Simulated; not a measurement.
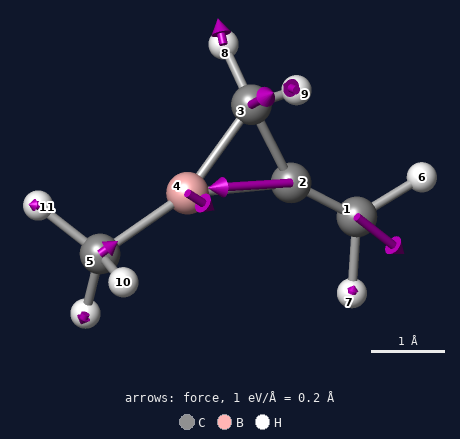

Starting geometry of C4H7B (coarse preliminary run) with the computed forces as purple arrows. The picture is a ball-and-stick view, seen at a tilt.

The start comes from a force field.

Level of theory: RKS PBE-D4/def2-SVP. Set-up: force threshold 0.03 eV/Å; at most 200 steps.

Q: What follows when this structure is relaxed?

A: It isn't relaxed: the largest force vector, on a C atom, is 6.77 eV/Å. The final displacements follow the starting forces only in part (cosine between the two patterns 0.49). The atom that moves furthest after the best rigid fit is a C atom (0.16 Å). Largest moves by element: C 0.16 Å, H 0.14 Å, B 0.12 Å. Some distances before and after: B–C 1.706 → 1.510 Å, C–C 1.266 → 1.344 Å, C–C 1.444 → 1.513 Å, C–H 1.176 → 1.111 Å. Among the angles between lasting bonds that change: C–C–B 70.4° → 58.7°, C–C–C 150.5° → 140.4°, C–B–C 156.4° → 147.8°. After 9 accepted moves (10 points after the start) the energy has fallen by 0.945 eV. The largest force component goes from 4.6 to 0.024 eV/Å. The line search rejected the trial step at point 7 of the run, counted from 0.

A run of the calculation behind this (12 atoms in its input) needed 13 s of wall time on 4 threads of Arm Neoverse V1. The host was shared, so the time is rough. The program was a development build.
